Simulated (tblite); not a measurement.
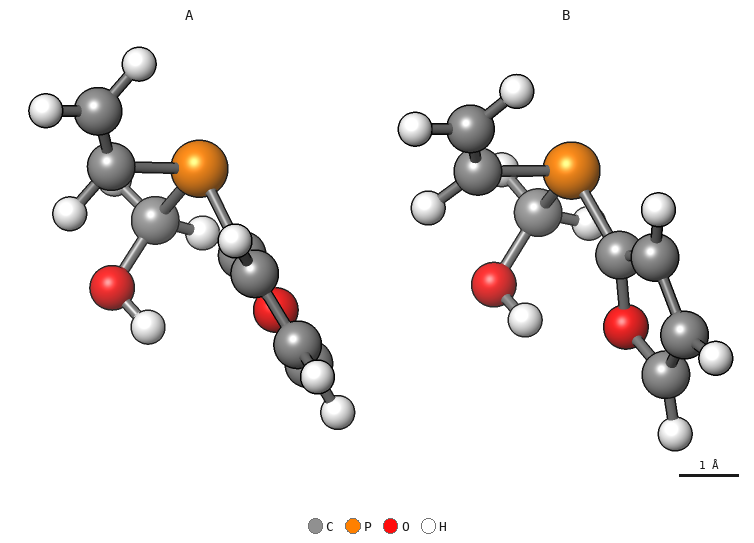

Two geometries of C₇H₉O₂P, drawn at one scale. One is the start of a relaxation, the other its converged end. Style: ball-and-stick. Shown from a free direction.

All numbers below come from GFN2-xTB geometry optimisation, gas phase in tblite. 

> Which one is relaxed?

Structure A is the relaxed one. The energy falls by 0.205 eV in 150 geometry steps. The largest move after the best rigid fit is that of an H atom, 0.98 Å. By element the largest moves are H 0.98 Å, O 0.57 Å, C 0.49 Å, P 0.09 Å. Some distances before and after: C–P 1.839 → 1.885 Å, C–O 1.442 → 1.399 Å, C–P 1.857 → 1.825 Å, C–H 1.107 → 1.084 Å. Bond angles that change, for instance: P–C–O 124.2° → 118.4°, P–C–C 125.9° → 131.4°, O–C–H 106.7° → 111.8°. Among other motions, torsion angles change about C–P by about 30°.
